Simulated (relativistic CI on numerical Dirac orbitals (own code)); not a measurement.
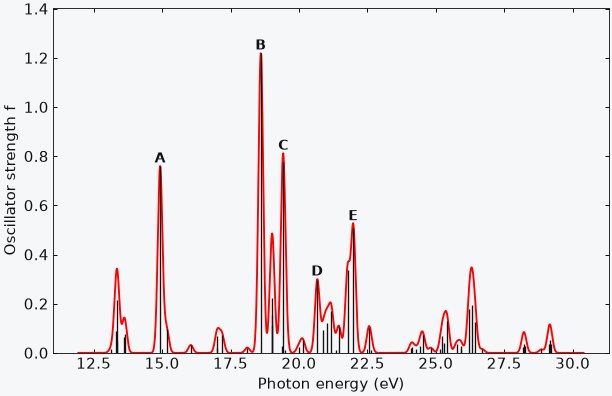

Computed spectrum: absorption lines from the lowest level (oscillator strengths f) of an atom or ion with 84 electrons. Level of the calculation: Dirac CI, KLI exchange-only orbitals, Breit term, model QED, valence Slater integrals scaled by 0.85, a P86 correlation estimate for each configuration. The envelope is a Gaussian of full width 0.2 eV, scaled to the tallest stick.

Levels without a good LS label are named by their open jj subshells in square brackets.

> Identify the ion and assign the lettered lines.

Rn²⁺. A: 6s² 6p³ 6d [6p₃/₂ 6d₅/₂] J = 3 ← 6s² 6p⁴ [(6p₃/₂)²] J = 2, 14.93 eV, f = 0.76; B: 6s² 6p³ 6d [6p₁/₂ (6p₃/₂)² 6d₃/₂] J = 3 ← 6s² 6p⁴ [(6p₃/₂)²] J = 2, 18.61 eV, f = 1.2; C: 6s² 6p³ 6d [6p₁/₂ (6p₃/₂)² 6d₃/₂] J = 2 ← 6s² 6p⁴ [(6p₃/₂)²] J = 2, 19.42 eV, f = 0.78; D: 6s 6p⁵ J = 1 (odd, mixed, level 60) ← 6s² 6p⁴ [(6p₃/₂)²] J = 2, 20.67 eV, f = 0.30; E: 6s² 6p³ 7d [6p₃/₂ 7d₅/₂] J = 3 ← 6s² 6p⁴ [(6p₃/₂)²] J = 2, 21.99 eV, f = 0.51.

Note: near-neutral ion: configurations can be misplaced by up to about 10000 cm⁻¹, over 20000 where the f count changes; rates and lifetimes follow the computed energies and can be off by orders of magnitude; the fine structure of a weakly bound d or f electron outside closed shells is too small or inverted; only a limited list of configurations is included, so lower levels can be missing; only lines among the lowest 313 of 8219 levels are drawn, so those from 6s² 6p² 6d², 6s² 6p³ 7f and 6s 6p⁴ 6d are incomplete.

Run time: the run behind this needed 23 s of wall time on one thread of Arm Neoverse V2. The host was shared, so the time is rough.
